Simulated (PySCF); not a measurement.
# S2O (Disulfur monoxide) at 6 levels

Aim: a comparison of 6 runs (HF/STO-3G, B3LYP/def2-TZVP, M06-2X/def2-TZVP, M06-L/def2-TZVP, r2SCAN/def2-TZVP, wB97X/def2-TZVP) of S2O (Disulfur monoxide). 

The calculation is run with PySCF 2.14.0.

1 further run of the same task is left out (set aside as unsound or not needed). Runs told in other sessions of the task aren't counted.

### Step 1. The system as given

S2O has 3 atoms, charge 0, and is taken as a singlet. SMILES: `O=S=S`. The shape is that of a GFN2-xTB optimisation.

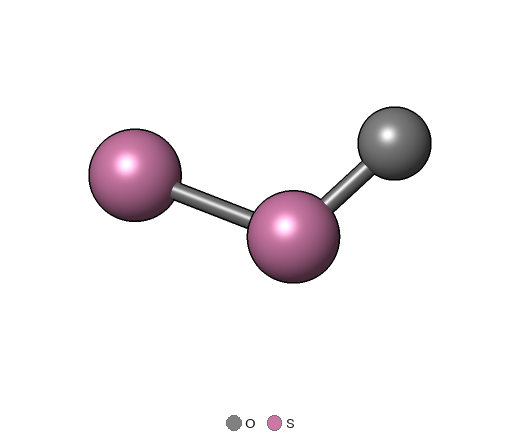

The structure, seen from a chosen angle (oxygen grey, sulfur pink).

### Step 2. A single-point energy at HF/STO-3G (run 1)

File input.py:

```python
# Disulfur monoxide
from pyscf import gto

mol = gto.M(
    atom='''
O      0.431370     1.195520     0.483120
S      0.559470    -0.210460     0.159300
S     -0.990830    -0.985060    -0.642420
''',
    charge=0,
    spin=0,
    max_memory=1860,
    verbose=4,
    basis='sto-3g',
)

mf = mol.RHF()
mf.conv_tol = 1e-10
mf.kernel()
if not mf.converged:
    mf = mf.newton().run(mf.mo_coeff, mf.mo_occ)

e_tot = mf.e_tot
print('E(%s) = %.9f' % ('HF', e_tot))
```

The run is started by

```
$ OMP_NUM_THREADS=1 python input.py
```

The log of the run:

```text
PySCF version 2.14.0

[... 61 lines left out ...]
converged SCF energy = -860.00581471011
E(HF) = -860.005814710
```

Run time: 0.62 s. Hardware: 1 thread of Arm Neoverse V2, shared host; peak memory 0.12 GiB.

### Step 3. The energy at B3LYP/def2-TZVP (run 2)

File calc.py:

```python
from pyscf import gto, dft

mol = gto.M(
    atom='''
O      0.431370     1.195520     0.483120
S      0.559470    -0.210460     0.159300
S     -0.990830    -0.985060    -0.642420
''',
    charge=0,
    verbose=3,
    max_memory=1860,
    basis='def2-tzvp',
)

mf = dft.RKS(mol, xc='b3lyp')
mf.grids.level = 5
mf.conv_tol = 1e-10
mf.kernel()
if not mf.converged:
    mf = mf.newton().run(mf.mo_coeff, mf.mo_occ)

energy = mf.e_tot
print('Final energy', energy)
```

The run is started by

```
$ OMP_NUM_THREADS=1 python calc.py
```

The log of the run:

```text
converged SCF energy = -871.67709230227
Final energy -871.6770923022702
```

It took 12 s on 1 thread of Arm Neoverse V2, shared host; peak memory 0.53 GiB.

Runs 3 to 5 aren't shown in full; the table further down has their settings and results.

### Step 4. A single-point energy at wB97X/def2-TZVP (run 6)

File calc.py:

```python
from pyscf import gto, dft

mol = gto.Mole()
mol.atom = [
    ('O', (0.431370, 1.195520, 0.483120)),
    ('S', (0.559470, -0.210460, 0.159300)),
    ('S', (-0.990830, -0.985060, -0.642420)),
]
mol.spin = 0
mol.basis = 'def2-tzvp'
mol.max_memory = 1860
mol.verbose = 3
mol.charge = 0
mol.build()

ks = dft.RKS(mol, xc='wb97x')
ks.grids.level = 5
ks.conv_tol = 1e-10
ks.kernel()
if not ks.converged:
    ks = ks.newton().run(ks.mo_coeff, ks.mo_occ)

etot = ks.e_tot
print('E(%s) = %.9f' % ('WB97X', etot))
```

The run is started by

```
$ OMP_NUM_THREADS=1 python calc.py
```

The log of the run:

```text
converged SCF energy = -871.607639743002
E(WB97X) = -871.607639743
```

Wall time 20 s (1 thread of Arm Neoverse V2, shared host); peak memory 0.53 GiB.

### Step 5. Overview of the runs

```
run             level  integration grid  energy (Eh)  dipole moment (D)  HOMO energy (eV)  LUMO energy (eV)  wall time
  1         HF/STO-3G                 –  -860.005815               1.57             -5.91              3.42     0.62 s
  2   B3LYP/def2-TZVP                 5  -871.677092               1.52             -7.83             -4.18       12 s
  3  M06-2X/def2-TZVP                 5  -871.573072               1.63             -9.28             -3.08       24 s
  4   M06-L/def2-TZVP                 5  -871.629175               1.32             -6.97             -4.69       24 s
  5  r2SCAN/def2-TZVP                 5  -871.562288               1.36             -7.11             -4.79       24 s
  6   wB97X/def2-TZVP                 5  -871.607640               1.55            -10.44             -1.94       20 s
```

### Step 6. What came out

```
            quantity          value
 run 6: total energy  -871.60764 Eh
run 6: dipole moment         1.55 D
  run 6: HOMO energy      -10.44 eV
  run 6: LUMO energy       -1.94 eV
run 6: HOMO–LUMO gap        8.51 eV
```

The dipole moment (its size) runs from 1.32 D (M06-L/def2-TZVP) to 1.63 D (M06-2X/def2-TZVP). The HOMO–LUMO gap runs from 2.29 eV (M06-L/def2-TZVP) to 9.33 eV (HF/STO-3G). The two ends differ in method and basis. Totals of different functionals can't be ranked against each other. In run 1 the basis is minimal, so the values are rough. All runs together took 1.7 min, the longest 24 s.
